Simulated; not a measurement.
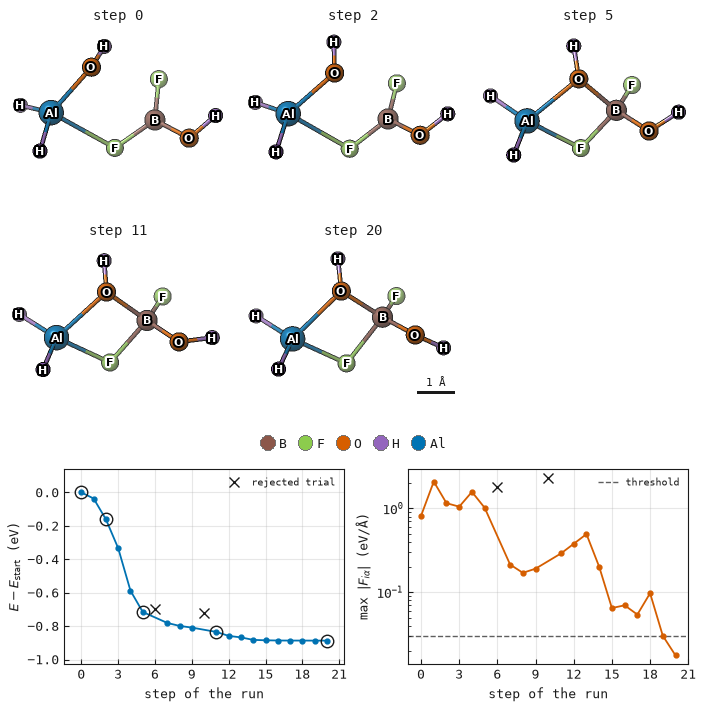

Frames of a relaxation of AlBH4O2F2, marked on the history of the run. The picture is a ball-and-stick view, seen at a tilt.

The run was meant to prepare an end point of a later path (reaction) calculation, from a guessed geometry; whether the relaxed structure still is that end point isn't judged here.

All numbers below come from RKS PBE-D4/def2-SVP.

The input:
```yaml
crystal:
  periodic: [false, false, false]
  atoms:
    - { symbol: B, position_ang: [0.019564, -0.031401, 0.080834] }
    - { symbol: F, position_ang: [-0.358504, -0.943428, 0.972513] }
    - { symbol: F, position_ang: [1.209956, 0.618773, 0.322712] }
    - { symbol: O, position_ang: [-0.59122, 0.185702, -1.093204] }
    - { symbol: H, position_ang: [-1.434938, -0.296983, -1.162721] }
    - { symbol: O, position_ang: [-0.784936, 1.506824, 2.012425] }
    - { symbol: Al, position_ang: [0.86863, 2.103628, 1.968648] }
    - { symbol: H, position_ang: [1.943819, 1.494523, 2.984295] }
    - { symbol: H, position_ang: [1.03511, 3.461994, 1.15484] }
    - { symbol: H, position_ang: [-0.90698, 0.585969, 2.350956] }
basis:
  gaussian: { orbitals: def2-SVP }
hamiltonian:
  xc: pbe
  dispersion: d4
relax:
  f_tol: 0.03
  max_steps: 50
output:
  orbitals: {}
```

Run as
```bash
dft run input.yaml --threads 4 --pin off --max-ram 5120MiB --backend cpu --events-out ev --progress --plain --runs-dir out
```

> What happens along the run?

After 18 accepted moves (20 points after the start) the energy has fallen by 0.887 eV. The largest force component goes from 0.82 to 0.018 eV/Å. The line search rejected the trial steps at points 6, 10 of the run, counted from 0. The largest move after the best rigid fit is that of O4, 0.68 Å. Largest moves by element: O 0.68 Å, B 0.60 Å, H 0.56 Å, Al 0.39 Å, F 0.22 Å. Some distances before and after: B1–O6 2.597 → 1.508 Å, F3–Al7 2.243 → 1.828 Å, B1–F3 1.378 → 1.701 Å, O6–Al7 1.759 → 1.931 Å. New bonds form, among them: B1–O6 (2.60 → 1.51 Å). Bond angles that change, for instance: F3–Al7–H8 96.4° → 112.4°, B1–F3–Al7 108.0° → 94.1°, F2–B1–F3 116.8° → 103.7°. Among other motions, torsion angles change about O6–Al7 by about 45°. From step 0 to 2: O6 moves most (0.29 Å), energy −0.161 eV. From step 2 to 5: O6 moves most (0.38 Å), energy −0.554 eV. From step 5 to 11: H5 moves most (0.38 Å), energy −0.120 eV. From step 11 to 20: H5 moves most (0.31 Å), energy −0.052 eV.

Time and hardware: the PBE-D4/def2-SVP relaxation behind this (10 atoms in its input) needed 22 s (wall time) on 4 threads of Arm Neoverse V2, with a peak memory of 0.16 GiB. The host was shared, so the time is rough. The program was a development build.
